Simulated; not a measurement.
## Single-point calculation, with input and output: GaP

System: GaP (2 atoms in the cell).
Method: DFT, PBEsol, plane waves, PAW, no spin polarisation.

The structure was built on a prototype by a generator. The geometry comes from this level: r2SCAN. It belongs to a series of runs on one base structure; here: scf.occupations = methfessel_paxton 0.05.

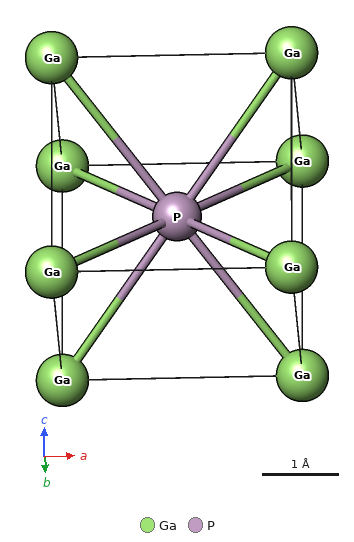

Figure 1. The structure as given in the input (ball-and-stick view of the cell of the calculation, seen at an oblique angle). An atom can appear more than once, as a periodic image.

**Results in brief**

```json
{"quantity": "outcome", "value": "converged"}
{"quantity": "space group (tolerance 0.01 Å)", "value": "Pm-3m (221)"}
{"quantity": "electrons treated", "value": "18"}
{"quantity": "free energy", "value": "−4482.7038 eV"}
{"quantity": "Fermi energy", "value": "10.324 eV"}
{"quantity": "band gap", "value": "none (metallic)"}
{"quantity": "pressure", "value": "−1.15 GPa"}
{"quantity": "largest force (length of the vector)", "value": "under 0.001 eV/Å"}
{"quantity": "hardware", "value": "4 threads of Arm Neoverse N1, 112 GiB of memory available, shared host"}
{"quantity": "wall time", "value": "0.71 s (CPU time 1.9 s)"}
{"quantity": "peak memory", "value": "0.28 GiB"}
```

**Notes**

Settings chosen away from the usual ones: scf.occupations = methfessel_paxton 0.05.

**Input**
```yaml
crystal:
  lattice:
    - [3.186435077, 0.0, 0.0]
    - [0.0, 3.186435077, 0.0]
    - [0.0, 0.0, 3.186435077]
  atoms:
    - { symbol: Ga, position: [0.0, 0.0, 0.0] }
    - { symbol: P, position: [0.5, 0.5, 0.5] }
kpoints:
  mp_grid: { grid: [6, 6, 6] }
hamiltonian:
  xc: pbesol
scf:
  occupations: { method: methfessel_paxton, width: 0.05 }
  n_extra_bands: 4
output:
  forces: true
  stress: true
  eigenvalues: true
```

Command:
```bash
dft run input.yaml --threads 4 --pin off --max-ram 3686MiB --backend cpu --events-out ev --progress --plain --runs-dir out
```

**The program's output**
```
scf.n_extra_bands = 4 over 9 filled bands (N_el = 18.0): the run solves 13 bands
Engine: dft, aarch64-unknown-linux-gnu
Pseudopotentials: kind: paw
Pseudopotential: Ga, paw, valence charge 13, recommended cutoff 420 eV (normal), Ga.paw
Pseudopotential: P, paw, valence charge 5, recommended cutoff 420 eV (normal), P.paw
Functional definition: PBEsol
  exchange = pbesol_x
  correlation = pbesol_c
Crystal: 2 atoms, lattice volume = 32.353 Å³
Basis set: ecut = 420 eV, 619 PW (Γ), exchange–correlation on 48×48×48 points (8 copies of the dense FFT grid, shifted against one another)
Bands: 13, of which v1, the nominal top of the filled ones, is band 9 counted from 1 (8 counted from 0)
Symmetry: 48 space group operations
Space group: Pm-3m (ITA 221), of the structure as read, at distance tolerance 3.2e-5 Å
k-points: 20 of 216
Non-local potential: Ga, projectors of the file, l = 0: 2, l = 1: 2, l = 2: 3, l = 3: 1
Non-local potential: P, projectors of the file, l = 0: 2, l = 1: 2, l = 2: 2
PAW form: soft (Blöchl's): semilocal exchange-correlation on the pseudo side does not see the compensation charge
PAW frozen core: Ga, regenerated for the run's functional, and the local potential with it (the file was generated under x = pbe(κ = 0.804, μ = 0.2195149727645171), c = pbe(β = 0.06672455060314922))
PAW frozen core: P, regenerated for the run's functional, and the local potential with it (the file was generated under x = pbe(κ = 0.804, μ = 0.2195149727645171), c = pbe(β = 0.06672455060314922))
PAW one-centre angular grid: Ga, 590 points (default); XC on 64 Gauss nodes
PAW one-centre angular grid: P, 110 points (default); XC on 64 Gauss nodes
Initial density: superposition of atomic densities (neutral atoms: chi_scale 0, normalization atom), corrected by the library's trained network
Initial wavefunctions: pseudopotential atomic-orbital guess
Functional: x = pbesol(κ = 0.804, μ = 0.12345679012345678), c = pbesol(β = 0.046)
SCF iter   1: F=—  HF=-4482.709247 eV  |F-HF|=—  |Δ(HF+E_count)|=         —  Δρ=5.58e-3  dr2=1.44e-2  ethr=1.77e-3  ⟨swp⟩=5.8  Hψ=1558  notcnv=0
preconditioner: auto → none  [insulator: Δε(μ)=0.064 eV  Ē_g=15.137 eV  σ=0.050 eV  W_gap=0.87  n_scr=6 (ndim 8)  ℏωp=27.7 eV  f_vac=0.000  D(μ)=2.58/eV (n_scr^D=26)  ε∞_Penn≈4.3]
SCF iter   2: F=—  HF=-4482.705367 eV  |F-HF|=—  |Δ(HF+E_count)|=   3.88e-3  S|Δr|=    0.00e0  Δρ=3.41e-3  dr2=4.86e-3  ethr=8.00e-5  ⟨swp⟩=1.6  Hψ=433  notcnv=0  defer=2
SCF iter   3: F=—  HF=-4482.704069 eV  |F-HF|=—  |Δ(HF+E_count)|=   1.30e-3  S|Δr|=    0.00e0  Δρ=1.48e-3  dr2=3.38e-4  ethr=2.70e-5  ⟨swp⟩=2.0  Hψ=447  notcnv=0  defer=2
SCF iter   4: F=—  HF=-4482.703760 eV  |F-HF|=—  |Δ(HF+E_count)|=   3.10e-4  S|Δr|=    0.00e0  Δρ=4.95e-4  dr2=2.36e-5  ethr=1.88e-6  ⟨swp⟩=2.0  Hψ=402  notcnv=0  defer=2
SCF iter   5: F=—  HF=-4482.703758 eV  |F-HF|=—  |Δ(HF+E_count)|=   1.92e-6  S|Δr|=    0.00e0  Δρ=1.62e-4  dr2=4.90e-6  ethr=1.31e-7  ⟨swp⟩=2.0  Hψ=437  notcnv=0  defer=2
SCF iter   6: F=—  HF=-4482.703756 eV  |F-HF|=—  |Δ(HF+E_count)|=   2.07e-6  S|Δr|=    0.00e0  Δρ=6.25e-5  dr2=6.72e-7  ethr=2.72e-8  ⟨swp⟩=2.0  Hψ=359  notcnv=0  defer=2
SCF iter   7: F=-4482.703755 eV  HF=-4482.703755 eV  |F-HF|=1.62e-8  |Δ(HF+E_count)|=   3.64e-7  S|Δr|=    0.00e0  Δρ=8.46e-6  dr2=1.27e-8  ethr=5.56e-10  ⟨swp⟩=6.0  Hψ=1266  notcnv=0
SCF 1 converged in 7 iterations: F = -4482.703755 eV  dr2 = 1.27e-8
  greatest PAW one-centre occupation: 0.995 electrons in one spin orbital (limit 2), on the Ga atom at site 0 (counted from 0), in its partial waves of l = 2
SCF converged after 7 iterations
Stability not checked: this state was not tested for a lower state beside it, because cold or Methfessel-Paxton smearing, or corrected tetrahedra, fill the levels in a way that the test cannot read (fill_not_monotonic; see scf.lower_state_search)
Free energy (F): -4482.703755 eV
Harris-Foulkes:  -4482.703755 eV  (|F-HF|=1.62e-8)
Internal energy: -4482.703267 eV  (E = F + TS)
E sigma→0 (E₀):  -4482.703633 eV
Entropy (-TS):   -0.000489 eV (-0.244 meV/atom)
Fermi energy:    10.324427 eV
--- Per-component energies (eV) ---
  E_band       = -2.470835
  E_kinetic    = 184.344888
  E_local      = -1920.829154  (includes V_loc(G=0)·N_el)
  E_nonlocal   = 458.367473
  E_hartree    = 904.828048
  E_xc         = -129.739139
  E_vxc        = -118.954804  (∫ρ·V_xc dr)
  E_paw        = -2501.303266  (= ΣΔE_a)
  E_vpaw       = -415.060443  (= ΣTr[D̂ρ^β])
  E_aug_tail   = -0.000106  (compensation charges beyond the density's cutoff)
  E_ewald      = -1479.281085
  E_core_change = 0.909074  (= ΣΔE_core)
  E_smearing   = -0.000489  (= −TS)
  E_closure    = -0.000000  (closes the sum)
  Σ components = -4482.703755   (vs F -4482.703755, Δ=0.00e0)
--- Forces (eV/Å), atoms counted from 1 ---
  atom   1  Ga    -0.00000000    -0.00000000    -0.00000000
  atom   2  P      0.00000000    -0.00000000    -0.00000000
  max |Σ_I F_I| component: 1.07e-30 eV/Å
--- Stress (GPa, compression-positive) ---
       -1.152137       0.000000       0.000000
       -0.000000      -1.152137       0.000000
        0.000000       0.000000      -1.152137
  P = ⅓ Tr σ = -1.1521 GPa (-11.521 kbar)
--- Band table (eV; the first three rows and the last of 20) ---
  k-point 0: bands = ["-4.3406", "-4.3406", "-4.1835", "-4.1835", "-4.1835", "-3.4699", "9.5308", "9.6252", "9.6252", "9.6252", "14.7413", "14.7413", "21.2840"]
  k-point 1: bands = ["-4.3364", "-4.3109", "-4.1996", "-4.1996", "-4.1818", "-3.0973", "6.4372", "9.9762", "9.9762", "11.2085", "15.0683", "16.9362", "19.3941"]
  k-point 2: bands = ["-4.3278", "-4.2553", "-4.2315", "-4.2315", "-4.1783", "-2.0349", "3.3176", "10.9139", "10.9139", "12.4504", "15.9753", "16.5276", "16.7391"]
  k-point 19: bands = ["-4.3432", "-4.3432", "-4.3432", "-4.1092", "-4.1092", "2.5708", "7.5112", "7.5112", "7.5112", "8.9995", "9.5975", "9.5975", "9.5975"]
```
